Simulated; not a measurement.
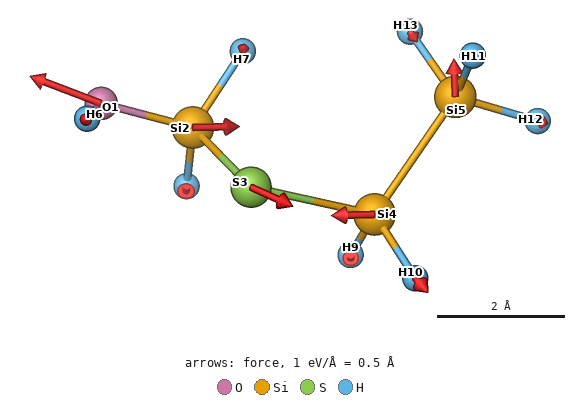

Starting geometry of Si3H8SO (coarse preliminary run) with the computed forces as red arrows. A ball-and-stick model, seen at a tilt.

The start comes from a force field.

Method: RKS PBE-D4/def2-SVP. Settings: force threshold 0.03 eV/Å; at most 200 steps.

**What follows when this structure is relaxed?**

It isn't relaxed: the largest force vector, on the O atom, is 2.45 eV/Å. The final displacements have little in common with the starting forces (cosine between the two patterns −0.19). The energy falls by 0.416 eV in 46 accepted moves (50 points after the start). Largest force component: 2.4 eV/Å at the start, 0.003 eV/Å at the end. The line search rejected the trial steps at points 9, 17, 21, 38 of the run, counted from 0. The atom that moves furthest after the best rigid fit is an H atom (2.50 Å). By element the largest moves are H 2.50 Å, O 1.17 Å, S 1.07 Å, Si 0.66 Å. Some distances before and after: Si–Si 2.276 → 2.351 Å, O–Si 1.603 → 1.675 Å, S–Si 2.097 → 2.169 Å, S–Si 2.227 → 2.175 Å. Bond angles that change, for instance: O–Si–S 103.1° → 113.9°, O–Si–H 112.1° → 105.4°, S–Si–H 103.8° → 109.7°. Among other motions, groups turn about S–Si by about 100°, O–Si by about 60°. Cost: 83 s on 4 threads of Arm Neoverse V1 (shared host).
